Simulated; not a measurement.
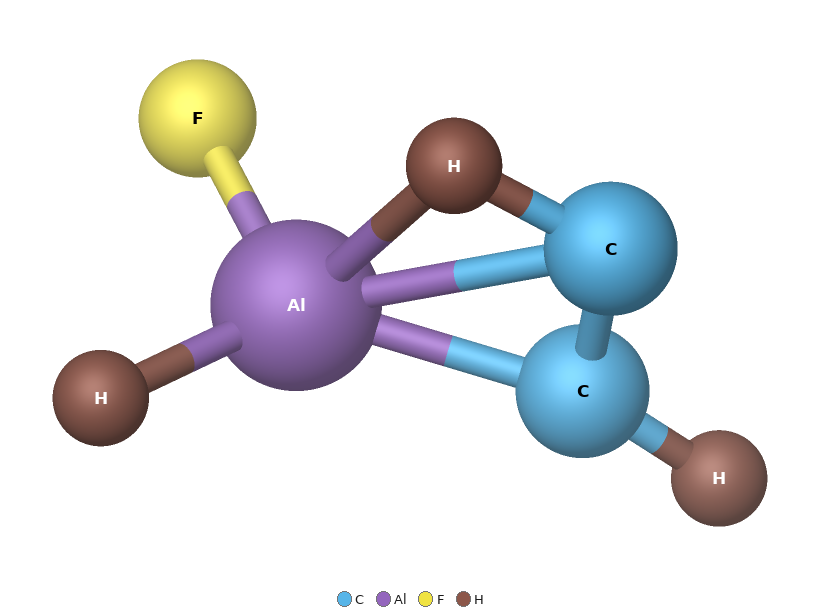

Charge −1, singlet. The geometry was computed by an optimisation with PBE0-D4/def2-TZVPD. No frequency run is at hand to confirm it as a minimum. Method: RKS PBE0-D4/def2-TZVPPD.

Computed properties:

The species is C2H3AlF(-).
- HOMO energy (Kohn–Sham orbital): −0.18 eV
- dispersion correction: −11.5 kJ/mol

The PBE0-D4/def2-TZVPPD run behind this (7 atoms in its input) needed 2.9 s of wall time on 2 threads of Arm Neoverse V2. The host was shared, so the time is rough. The program was a development build.
